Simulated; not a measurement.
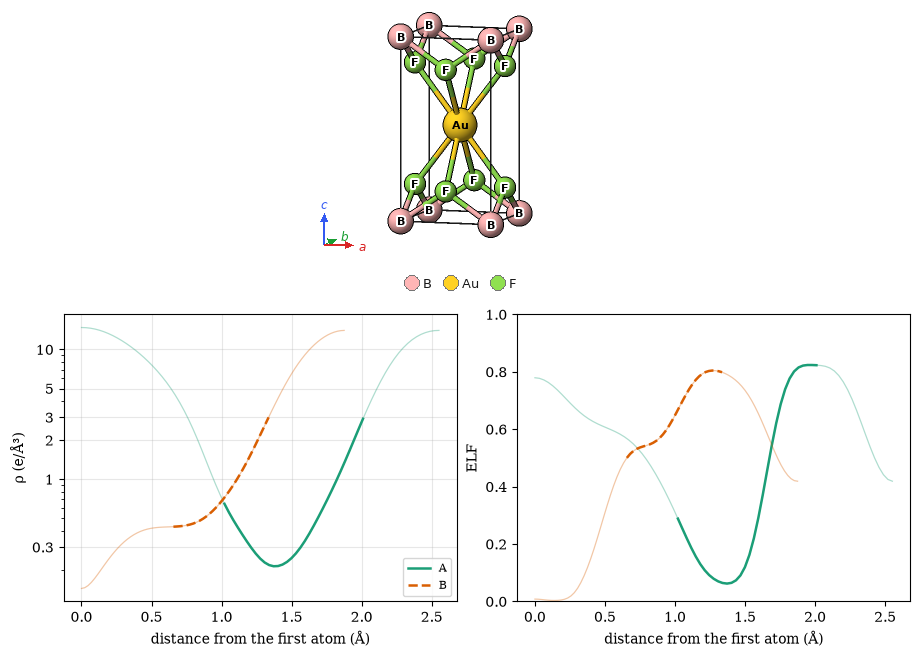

BAuF₄. Valence charge density (pseudo) and electron localisation function along straight lines between neighbouring atoms. Thin, pale parts lie inside the atomic spheres. The structure is drawn too.

Space group P4/mmm; a cell that goes back to a database of computed crystals (as listed there, or changed since), not necessarily the ambient phase; started from the NaHoF4-123 prototype, which need not be the ambient phase.

Method: DFT, r2SCAN+rVV10, plane waves, PAW.

The density is the valence pseudo-density of a PAW calculation; it isn't the true density close to the nuclei.

Which curve belongs to which contact (Au–F and B–F)? The first atom named is at distance zero.

Answer. Curve A: Au–F (2.55 Å): ρ is about 0.24 e/Å³ halfway; the ELF is about 0.10 at the midpoint (no shared electron pair shows on this line). Curve B: B–F (1.87 Å): the density is about 0.57 e/Å³ at the midpoint; the ELF peaks at about 0.80 in the valence shell of F, 0.6 Å from its nucleus, and is about 0.60 at the midpoint.

The r2SCAN+rVV10 single point behind this (6 atoms in its input) needed 6.5 s on 2 threads of AMD EPYC 9R45 (Zen 5), with a peak memory of 0.65 GiB. The host was shared, so the time is rough. The program was a development build.
